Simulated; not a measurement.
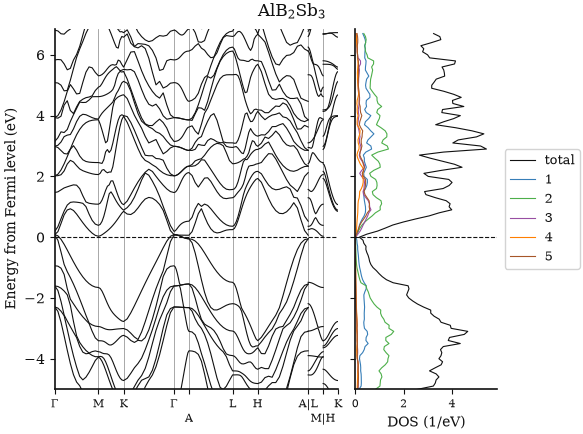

Band structure and density of states. Energies are counted from the Fermi level. The partial curves are projected on Löwdin-orthogonalised atomic shells.

System: AlB₂Sb₃, space group P3m1 (No. 156), 6 atoms in the cell.

Computed with an electronic-structure code: DFT PBE, scalar-relativistic, plane waves, PAW, no spin polarisation, 12×12×4 k mesh, 420 eV cutoff.

Assign each number in the legend. The candidates: Al 3p, Al 3s, B 2p, B 2s, Sb 5s.

Answer. 1 is Al 3p; 2 is B 2p; 3 is B 2s; 4 is Al 3s; 5 is Sb 5s.

Does this material conduct, going by its bands?

Answer. A metal: bands cross the Fermi level along this path.

The structure is an invented one, so it need not be a known or stable phase.

The PBE single point behind this (6 atoms in its input) needed 2.5 min of wall time on one thread of Intel Xeon Platinum 8488C (Sapphire Rapids), with a peak memory of 0.75 GiB. The host was shared with other jobs. The program was a development build.
